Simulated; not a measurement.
# CF2GaN (SMILES N#[C][Ga]([F])[F]): what the fields show

```yaml
atoms:
  - { symbol: N, position_ang: [1.3999, -1.3815, 1.4346] }
  - { symbol: C, position_ang: [0.7400, -0.7327, 0.7499] }
  - { symbol: Ga, position_ang: [-0.3510, 0.3402, -0.3829] }
  - { symbol: F, position_ang: [-1.7580, -0.2963, -1.1516] }
  - { symbol: F, position_ang: [0.0190, 1.9966, -0.6915] }
```

Geometry: PBE0-D4/def2-TZVP.

These are results of RKS PBE0-D4/def2-TZVPP, not measurements.

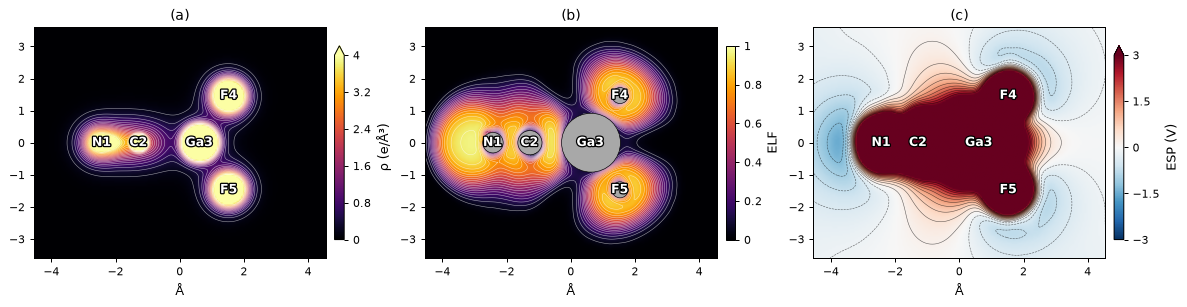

Figure 1. (a) total electron density; (b) ELF; (c) electrostatic potential on the molecular plane. Grey discs cover the atomic cores in the ELF map.

Q: Interpret the plot.

A: The plane passes through N, C, Ga and F nuclei. C–N (1.15 Å): ρ at the midpoint is about 3.8 e/Å³; the ELF peaks at about 0.85 between the atoms: a short, multiple covalent bond. Ga–F (1.73 Å): ρ at the midpoint is about 0.97 e/Å³; the ELF peaks at about 0.80 in the valence shell of F, 0.5 Å from its nucleus, and is about 0.20 at the midpoint. C–Ga (1.90 Å): ρ is about 0.83 e/Å³ halfway; the ELF peaks at about 0.95 in the valence shell of C, 0.7 Å from its nucleus, and is about 0.45 at the midpoint. The ELF also peaks beside F5, N1 and F4, away from the bonds: lone-pair regions. In this plane, outside the dense part of the molecule, the potential is most negative (−1.5 V) near N1.

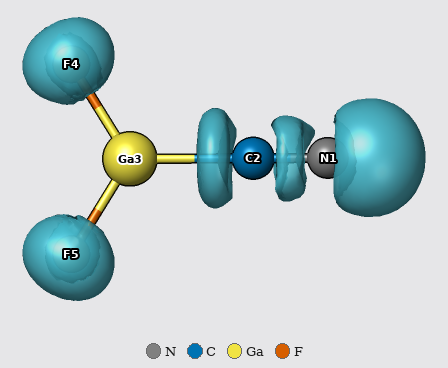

Figure 2. Isosurface of the ELF at 0.8 (cyan), seen across its widest extent. Only the valence region is drawn (cores and ρ < 0.01 e/Å³ removed).

Q: Where are the electrons localised?

A: The ELF exceeds this value in one region between bonded C–N atoms (shared pairs), one lobe of the valence shell of C pointing towards Ga (polar bonds), one lobe on N, pointing away from the bonds (lone pairs) and two regions wrapped around F (the valence shell of each).

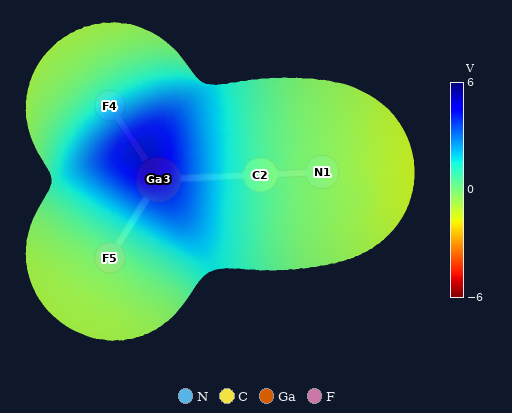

Figure 3. The molecular electrostatic potential painted on the density surface at 0.002 e/bohr³, seen at a tilt; the colour scale runs from red (negative) to blue (positive).

Q: Describe the electrostatic potential map.

A: The most negative region (about −1.3 V, or −30 kcal/mol for a unit charge) lies over N1, the most positive (about +5.0 V, or +115 kcal/mol for a unit charge) over Ga3. N1 is a likely acceptor of a hydrogen bond.

Timing: the PBE0-D4/def2-TZVPP single point behind this (5 atoms in its input) took 2.4 s of wall time on 2 threads of AMD EPYC 7R13. Command: `dft run in.yaml --threads 2 --pin off --events-out ev --progress --plain --max-ram 20480MiB --backend cpu`. The host was shared, and the program was a development build.
